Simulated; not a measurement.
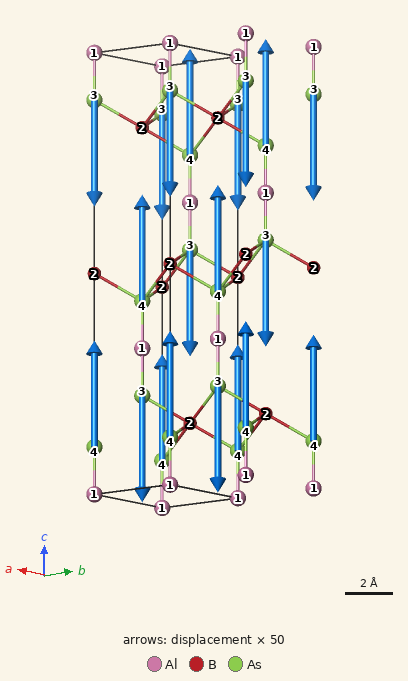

This is a relaxation of solid AlBAs2 (a generated structure, set up in R-3m) (coarse preliminary run). The starting structure is drawn; blue arrows show the displacements (the part carried along by the change of the cell is left out), 50 times their true length.

Style: ball-and-stick. Shown: the conventional cell (3 times the calculation's cell), repeated 1 × 2 × 1 with one cell outlined, from a free direction. Lengths and directions refer to the drawn axes.

The calculation used DFT PBE, scalar-relativistic, plane waves, PAW. Set-up: plane-wave cutoff 420 eV; k-point mesh 6 × 6 × 6; occupations gaussian; smearing width 0.1 eV; no spin polarisation; cell and atoms relaxed; force threshold 0.04 eV/Å; at most 70 steps.

Which element moves most?

Answer. Arsenic: up to 0.096 Å, against 0.000 Å for boron.

What did the optimiser do to the structure, and how much energy did it gain?

Answer. The largest moves relative to the cell, 0.096 Å, are those of As3 and As4. As3 goes along −c. B and Al stay in place. The drawn cell changes as follows: a = b 3.608 → 3.161 Å (−12.4 %), c 19.953 → 22.951 Å (+15.0 %); the volume changes by −11.7 %. Some distances before and after: As3–As3 3.608 → 3.161 Å, Al1–As3 2.138 → 2.556 Å, B2–As3 2.398 → 2.223 Å. Among the angles between lasting bonds that change: B2–As4–B2 97.6° → 90.6°, As3–B2–As3 97.6° → 90.6°, As3–B2–As4 82.4° → 89.4°. The space group stays R-3m (No. 166). After 6 accepted moves (8 points after the start) the energy has fallen by 455 meV per atom. The largest force component goes from 4 to 0.019 eV/Å. The pressure goes from 3.99 to 0.10 GPa. The line search rejected the trial step at point 5 of the run, counted from 0. The SCF was repeated once at an unchanged geometry on a basis and grid sized afresh for the cell, which shifted the energy by 1.7 meV per atom at most.

The PBE cell relaxation behind this (4 atoms in its input) took 28 s of wall time on one thread of Arm Neoverse V2, with a peak memory of 0.36 GiB. The command was `dft run input.yaml --threads 1 --pin off --max-ram 2048MiB --backend cpu --events-out ev --progress --plain --runs-dir out`. The host was shared with other jobs. The program was a development build.
